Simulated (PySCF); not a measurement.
# NaBr: single-point calculation

- system: NaBr
- method: RHF/cc-pvdz, mp2 (PySCF 2.14.0)

Some settings of this run were made unusual or wrong on purpose.

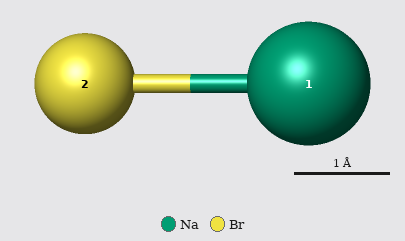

**Figure 1.** The structure as given in the input (ball-and-stick view, seen on its broad side; atoms are numbered from 1 in the order of the input). Sticks mark near contacts. Bond lengths as drawn: Br–Na 2.38 Å.

What the run reported:

- outcome: converged
- SCF energy: −2734.319648 hartree
- dipole moment: 8.87 D
- hardware: 1 CPU thread, shared host
- wall time: 0.8 s

What went wrong:

Some settings of this run were drawn to be unusual or wrong. It converged; results that depend on the unusual settings are not reference values.

The input:
```python
from pyscf import gto, scf, mp

mol = gto.M(
    atom='Na 0 0 0; Br 0 0 2.377',
    basis='cc-pvdz',
    charge=0,
    spin=0,
    verbose=4,
)
mf = scf.RHF(mol)
mf.conv_tol = 0.001
mf.kernel()
mp.MP2(mf).kernel()
mf.dip_moment()
print('orbital energies (hartree):', mf.mo_energy[..., max(0, mol.nelec[1]-3):mol.nelec[0]+3].round(4))
```

Launch command:
```bash
python input.py
```

Log:
```
PySCF version 2.14.0

[INPUT] verbose = 4
[INPUT] num. atoms = 2
[INPUT] num. electrons = 46
[INPUT] charge = 0
[INPUT] spin (= nelec alpha-beta = 2S) = 0
[INPUT] symmetry False subgroup None
[INPUT] Mole.unit = angstrom
[INPUT] Symbol           X                Y                Z      unit          X                Y                Z       unit  Magmom
[INPUT]  1 Na     0.000000000000   0.000000000000   0.000000000000 AA    0.000000000000   0.000000000000   0.000000000000 Bohr   0.0
[INPUT]  2 Br     0.000000000000   0.000000000000   2.377000000000 AA    0.000000000000   0.000000000000   4.491878998091 Bohr   0.0

nuclear repulsion = 85.7102339941944
number of shells = 11
number of NR pGTOs = 118
number of NR cGTOs = 45
basis = cc-pvdz
ecp = {}

******** <class 'pyscf.scf.hf.RHF'> ********
method = RHF
initial guess = minao
damping factor = 0
level_shift factor = 0
DIIS = <class 'pyscf.scf.diis.CDIIS'>
diis_start_cycle = 1
diis_space = 8
diis_damp = 0
SCF conv_tol = 0.001
SCF conv_tol_grad = None
SCF max_cycles = 50
direct_scf = True
direct_scf_tol = 1e-13
Set gradient conv threshold to 0.0316228
Initial guess from minao.
init E= -2733.12075247975
  HOMO = -0.413401569106323  LUMO = -0.0463340329337292  gap/eV = 9.98842
cycle= 1 E= -2734.29829843626  delta_E= -1.18  |g|= 0.232  |ddm|= 0.753
  HOMO = -0.284786655600408  LUMO = -0.0193996585697516  gap/eV = 7.22155
cycle= 2 E= -2734.31771480275  delta_E= -0.0194  |g|= 0.0953  |ddm|= 0.427
  HOMO = -0.327710483356343  LUMO = -0.015267521858364  gap/eV = 8.50201
cycle= 3 E= -2734.31960147991  delta_E= -0.00189  |g|= 0.00752  |ddm|= 0.0935
  HOMO = -0.331683436261241  LUMO = -0.0143454629810655  gap/eV = 8.63521
cycle= 4 E= -2734.31964355105  delta_E= -4.21e-05  |g|= 0.00185  |ddm|= 0.0179
  HOMO = -0.331733195842208  LUMO = -0.0142424971535589  gap/eV = 8.63936
Extra cycle  E= -2734.31964771601  delta_E= -4.16e-06  |g|= 0.000755  |ddm|= 0.00444
converged SCF energy = -2734.31964771601

******** <class 'pyscf.mp.mp2.RMP2'> ********
nocc = 23, nmo = 45
E(RMP2) = -2734.46247832602  E_corr = -0.142830610007079
E(SCS-RMP2) = -2734.4540569848  E_corr = -0.134409268789797
E_corr(same-spin) = -0.0426778421754211
E_corr(oppo-spin) = -0.100152767831658
Dipole moment(X, Y, Z, Debye): -0.00000,  0.00000, -8.86859
orbital energies (hartree): [-0.3499 -0.3317 -0.3317 -0.0142  0.0376  0.0376]
```
